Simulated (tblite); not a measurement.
## C₇H₁₂O₂Si: frequency calculation

- system: C₇H₁₂O₂Si
- method: GFN2-xTB harmonic vibrations, gas phase (tblite 0.8.0)

It belongs to a series of runs on one base structure; here: H on C replaced by isopropenyl.

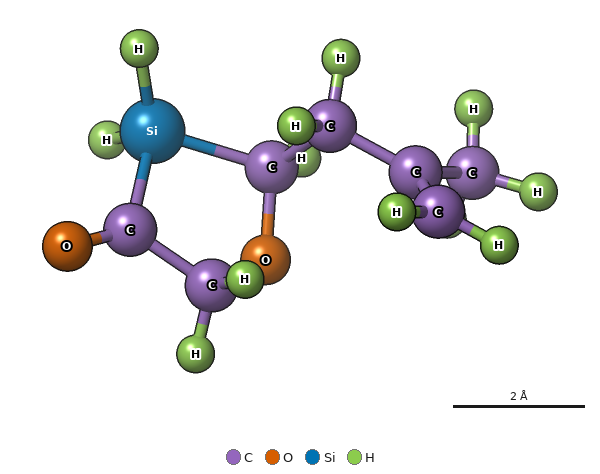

Figure 1. The structure as given in the input (ball-and-stick view, seen at a tilt). Bond lengths as drawn: C–C 1.32 to 1.54 Å, C–H 1.08 to 1.10 Å, C–O 1.20 to 1.43 Å, C–Si 1.92 to 1.93 Å and H–Si 1.46 Å.

**Input file**
```
{"job": {"kind": "ir", "xc": "GFN2-xTB", "basis": "xTB"}, "charge": 0, "multiplicity": 1}
C      1.850346    -1.714262     0.346812
C      1.682898    -0.418481     0.137294
C      2.556730     0.360226    -0.797629
C      0.579116     0.353904     0.806814
C     -0.420110     0.938223    -0.209027
O     -0.854946    -0.024979    -1.174473
C     -1.777329    -0.940868    -0.648782
C     -2.790097    -0.234040     0.235469
O     -3.803381    -0.743769     0.640965
Si    -2.068456     1.520411     0.582516
H      1.212983    -2.275683     1.009871
H      2.636152    -2.270666    -0.134707
H      3.466069    -0.189687    -1.024914
H      2.025733     0.542673    -1.731465
H      2.821938     1.323085    -0.363609
H      0.055891    -0.296260     1.512245
H      0.998135     1.192128     1.369851
H      0.085525     1.696764    -0.809877
H     -1.278701    -1.714377    -0.043904
H     -2.266306    -1.431396    -1.493393
H     -2.745625     2.533491    -0.219361
H     -1.976976     1.812951     2.008456
```

The first line tells a small driver script what to run in tblite; the rest is the geometry in Å.

Hardware: 1 CPU thread, shared host.

Launch command:
```bash
OMP_NUM_THREADS=1 python <driver script> task.json out
```

**What the program printed**
```
mode    cm-1     km/mol
  1      29.0      0.11
  2      45.4      1.52
  3      76.1      1.80
  4     121.7      0.31
  5     155.9      0.15
  6     196.8      7.62
  7     211.7      3.68
  8     324.7     14.81
  9     358.5     16.92
 10     374.9     10.76
 11     401.0      1.82
 12     420.5      0.99
 13     452.4     10.81
 14     492.3     22.27
 15     498.5     35.20
 16     534.2      2.05
 17     605.0     41.56
 18     605.3     75.85
 19     648.1     60.19
 20     695.9     24.07
 21     737.2    204.91
 22     784.0     33.91
 23     851.0      0.15
 24     869.0     10.24
 25     891.0      4.72
 26     899.0     51.27
 27     953.2      3.12
 28     984.9      9.47
 29    1021.8     16.60
 30    1030.9      5.54
 31    1040.8      4.67
 32    1054.1      2.54
 33    1080.5     41.01
 34    1144.3      4.92
 35    1156.6      1.62
 36    1211.2     13.14
 37    1249.2      3.65
 38    1281.0      5.95
 39    1285.9     22.88
 40    1323.2      5.92
 41    1397.1      9.41
 42    1421.0     12.84
 43    1425.7      2.60
 44    1473.3      0.58
 45    1485.6      4.92
 46    1486.7      4.58
 47    1728.9     22.04
 48    1767.3    274.40
 49    2307.4    119.72
 50    2314.8    390.31
 51    2852.4     21.50
 52    2951.3     15.22
 53    2960.9     32.45
 54    2968.5     46.86
 55    2975.6     12.27
 56    3006.6     21.59
 57    3019.3     30.68
 58    3047.8     30.17
 59    3099.4     24.19
 60    3124.8     56.09
```

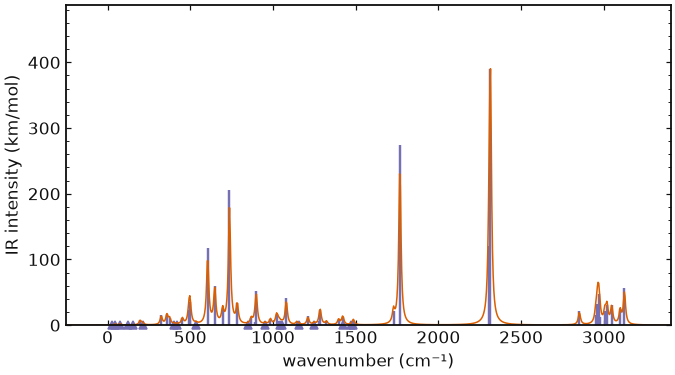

Figure 2. Harmonic infrared spectrum, unscaled: sticks (degenerate modes added up, dark ones marked on the axis) with a Lorentzian envelope of 16 cm⁻¹ full width, scaled to the tallest stick. 60 modes from 29 to 3125 cm⁻¹, none imaginary. The strongest line is at 2315 cm⁻¹ (390 km/mol).

**Summary**

```tsv
quantity	value
outcome	converged
total energy	−841.0648 eV
zero-point energy	107.0910 kcal/mol
wall time	1.9 s
peak memory	0.18 GiB
```

Hardware used: one thread of Arm Neoverse N1. The machine was shared with other jobs.
